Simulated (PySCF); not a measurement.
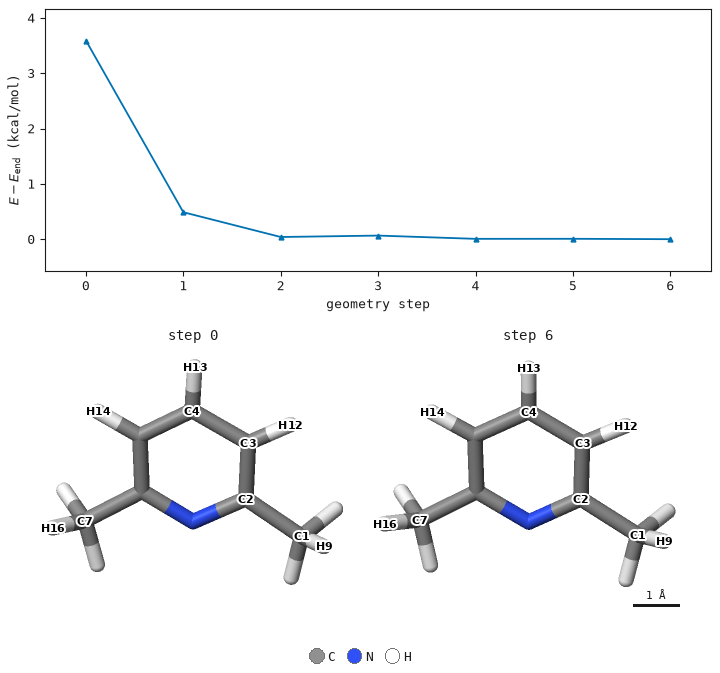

First and last geometry of a relaxation of C7H9N, with the history of the run. The picture is a stick view, seen at a tilt.

The start comes from GFN2-xTB. Its atoms were then displaced at random by about 0.01 Å.

Theory: PySCF 2.14.0, density-fitted response routines, PBE0-D3(BJ)/def2-TZVP geometry optimisation, gas phase. 

What do the curves and the structures tell?

Answer. It converged. The energy falls by 3.59 kcal/mol in 6 geometry steps. The atom that moves furthest after the best rigid fit is an H atom (0.16 Å). By element the largest moves are H 0.16 Å, C 0.05 Å, N 0.02 Å. Among the contacts that change: C–C 1.430 → 1.383 Å, C–H 1.057 → 1.089 Å, C–C 1.356 → 1.383 Å, C–N 1.309 → 1.333 Å. Among the angles between lasting bonds that change: C–C–H 116.3° → 120.5°, C–C–H 124.6° → 120.5°, C–C–H 112.0° → 109.7°. Cost: 11 min on 2 threads of Intel(R) Xeon(R) Processor @ 2.50GHz, with other jobs on the host.

| step | E − E(0), kcal/mol |
| --- | --- |
| 0 | 0.00 |
| 1 | -3.10 |
| 2 | -3.55 |
| 3 | -3.53 |
| 4 | -3.58 |
| 5 | -3.58 |
| 6 | -3.59 |
